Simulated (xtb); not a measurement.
**C3H7NSi (SMILES C=NC1C[SiH2]1) at GFN2-xTB**

Aim: the vertical ionisation energy of C3H7NSi at GFN2-xTB, from 2 runs. 

Program for the calculation: xtb 6.7.1.

16 further runs of the same task are left out: 16 set aside as unsound or not needed.

## Step 1: The molecule

C3H7NSi has 12 atoms, charge 0, and is taken as a singlet. As SMILES, `C=NC1C[SiH2]1`. The coordinates come from a GFN2-xTB relaxation. This is one conformer, not always the lowest.

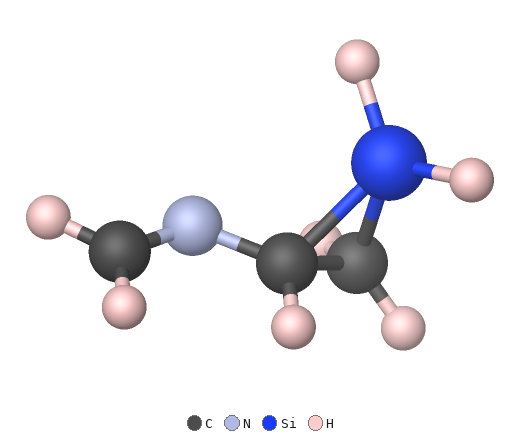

The structure, seen from a chosen angle (carbon dark grey, nitrogen light blue, silicon blue, hydrogen pink).

## Step 2: Energy and gradient at GFN2-xTB

Contents of coord:

```
$coord
     -0.601669900820      3.280243298909      2.646920485502  c
      0.152406411951      2.133255130306      0.701485234722  n
     -0.690997254731     -0.270495397479      0.115953595007  c
     -0.576593235146     -1.004975250337     -2.683921323022  c
      1.981755786895     -2.556572679484     -0.798749438357  si
     -2.012879576168      2.526563828625      3.963190320349  h
      0.185552208177      5.113183153490      3.065853870070  h
     -2.302971433559     -0.989158242674      1.197292678040  h
     -0.105692382150      0.541708890885     -3.931537407761  h
     -2.175320433840     -2.082213627680     -3.360310994810  h
      1.635879214305     -5.172615040109     -0.043501495389  h
      4.510530595086     -1.518924064452     -0.872694421613  h
$end
```

On the command line:

```
$ xtb coord --json --grad | tee run.log
```

Output:

```text
* xtb version 6.7.1
[...]
          :  # basis functions                  33          :
[...]
          :  # electrons                        28          :
[...]
          :  Hamiltonian                  GFN2-xTB          :
[...]
          :  net charge                          0          :
          :  unpaired electrons                  0          :
[...]
   *** convergence criteria satisfied after 13 iterations ***
[...]
         ::                     SUMMARY                     ::
         :::::::::::::::::::::::::::::::::::::::::::::::::::::
         :: total energy             -14.555330844145 Eh    ::
         :: gradient norm              0.000760799205 Eh/a0 ::
         :: HOMO-LUMO gap              3.075933658354 eV    ::
         ::.................................................::
         :: SCC energy               -14.764355106071 Eh    ::
         :: -> isotropic ES            0.022327653610 Eh    ::
         :: -> anisotropic ES          0.001633531433 Eh    ::
         :: -> anisotropic XC          0.014416324396 Eh    ::
         :: -> dispersion             -0.006994213939 Eh    ::
         :: repulsion energy           0.209024261926 Eh    ::
         :: add. restraining           0.000000000000 Eh    ::
         :: total charge              -0.000000000000 e     ::
         :::::::::::::::::::::::::::::::::::::::::::::::::::::
[...]
        14        2.0000           -0.3452378              -9.3944 (HOMO)
        15                         -0.2321993              -6.3185 (LUMO)
[...]
     #   Z          covCN         q      C6AA      α(0)
     1   6 c        2.810     0.016    27.646     8.614
     2   7 n        1.839    -0.226    26.791     7.671
     3   6 c        3.729    -0.022    21.067     6.553
     4   6 c        3.706    -0.153    23.617     6.947
     5  14 si       3.610     0.418    99.998    19.198
     6   1 h        0.924    -0.010     3.231     2.811
     7   1 h        0.926     0.032     2.560     2.502
     8   1 h        0.924    -0.017     3.372     2.872
     9   1 h        0.926     0.046     2.368     2.406
    10   1 h        0.926     0.032     2.563     2.504
    11   1 h        0.921    -0.065     4.477     3.309
    12   1 h        0.922    -0.051     4.112     3.171
[...]
molecular dipole:
                 x           y           z       tot (Debye)
 q only:        0.544      -0.813      -0.245
   full:        0.109      -0.707       0.066       1.827
molecular quadrupole (traceless):
[...]
          | TOTAL ENERGY              -14.555330844145 Eh   |
          | GRADIENT NORM               0.000760799205 Eh/α |
          | HOMO-LUMO GAP               3.075933658354 eV   |
           -------------------------------------------------
[...]
```

Standard error:

```text
normal termination of xtb
```

It took 0.021 s on 1 thread of AMD EPYC 9R45 (Zen 5), shared host.

## Step 3: The doublet cation

Contents of struc.xyz:

```xyz
12
start
C     -0.318390     1.735830     1.400690
N      0.080650     1.128870     0.371210
C     -0.365660    -0.143140     0.061360
C     -0.305120    -0.531810    -1.420270
Si     1.048700    -1.352880    -0.422680
H     -1.065170     1.337000     2.097230
H      0.098190     2.705780     1.622380
H     -1.218680    -0.523440     0.633580
H     -0.055930     0.286660    -2.080480
H     -1.151130    -1.101860    -1.778200
H      0.865670    -2.737230    -0.023020
H      2.386870    -0.803780    -0.461810
```

On the command line:

```
$ xtb struc.xyz --chrg 1 --uhf 1 --json --grad | tee run.log
```

Output:

```text
* xtb version 6.7.1
[...]
          :  # basis functions                  33          :
[...]
          :  # electrons                        27          :
[...]
          :  Hamiltonian                  GFN2-xTB          :
[...]
          :  net charge                          1          :
          :  unpaired electrons                  1          :
[...]
   *** convergence criteria satisfied after 15 iterations ***
[...]
         ::                     SUMMARY                     ::
         :::::::::::::::::::::::::::::::::::::::::::::::::::::
         :: total energy             -14.101177104863 Eh    ::
         :: gradient norm              0.077399059308 Eh/a0 ::
         :: HOMO-LUMO gap              3.313476045140 eV    ::
         ::.................................................::
         :: SCC energy               -14.310201366794 Eh    ::
         :: -> isotropic ES            0.111599027505 Eh    ::
         :: -> anisotropic ES         -0.010084495943 Eh    ::
         :: -> anisotropic XC          0.012444111570 Eh    ::
         :: -> dispersion             -0.005746133801 Eh    ::
         :: repulsion energy           0.209024261932 Eh    ::
         :: add. restraining           0.000000000000 Eh    ::
         :: total charge               1.000000000000 e     ::
         :::::::::::::::::::::::::::::::::::::::::::::::::::::
[...]
        14        1.0086           -0.5634868             -15.3333 (HOMO)
        15                         -0.4417188             -12.0198 (LUMO)
[...]
     #   Z          covCN         q      C6AA      α(0)
     1   6 C        2.810     0.042    27.046     8.520
     2   7 N        1.839    -0.122    24.421     7.324
     3   6 C        3.729     0.006    20.571     6.475
     4   6 C        3.706    -0.138    23.308     6.901
     5  14 Si       3.610     0.569    96.262    18.836
     6   1 H        0.924     0.082     1.961     2.190
     7   1 H        0.926     0.123     1.586     1.969
     8   1 H        0.924     0.094     1.841     2.122
     9   1 H        0.926     0.134     1.507     1.920
    10   1 H        0.926     0.127     1.557     1.951
    11   1 H        0.921     0.036     2.500     2.473
    12   1 H        0.922     0.046     2.375     2.410
[...]
molecular dipole:
                 x           y           z       tot (Debye)
 q only:        0.776      -1.146      -0.239
   full:        0.467      -1.123       0.048       3.093
molecular quadrupole (traceless):
[...]
          | TOTAL ENERGY              -14.101177104863 Eh   |
          | GRADIENT NORM               0.077399059308 Eh/α |
          | HOMO-LUMO GAP               3.313476045140 eV   |
           -------------------------------------------------
[...]
```

Standard error:

```text
normal termination of xtb
```

Run time: 0.021 s. Hardware: 1 thread of AMD EPYC 9R45 (Zen 5), shared host.

## Step 4: Outcome

Level: GFN2-xTB.

```
                                          quantity          value
                     singlet C3H7NSi: total energy   -14.55533 Eh
                    singlet C3H7NSi: dipole moment         1.83 D
                      singlet C3H7NSi: HOMO energy       -9.39 eV
                      singlet C3H7NSi: LUMO energy       -6.32 eV
                    singlet C3H7NSi: HOMO–LUMO gap        3.08 eV
                singlet C3H7NSi: dispersion energy  -18.36 kJ/mol
         singlet C3H7NSi: largest force on an atom     0.022 eV/Å
   singlet C3H7NSi: mean polarisability (D4 model)     68.6 bohr³
                      doublet cation: total energy   -14.10118 Eh
       doublet cation: HOMO energy (partly filled)      -15.33 eV
                       doublet cation: LUMO energy      -12.02 eV
                 doublet cation: dispersion energy  -15.09 kJ/mol
          doublet cation: largest force on an atom     2.416 eV/Å
    doublet cation: mean polarisability (D4 model)     63.1 bohr³
vertical ionisation energy (to the doublet cation)      12.358 eV
```

**Reading.** The vertical ionisation energy comes to 12.36 eV (285 kcal/mol). No empirical shift is applied, and without it xTB methods put this difference several eV too high. Mulliken charges (singlet C3H7NSi) run from -0.23 on N2 to +0.42 on Si5.
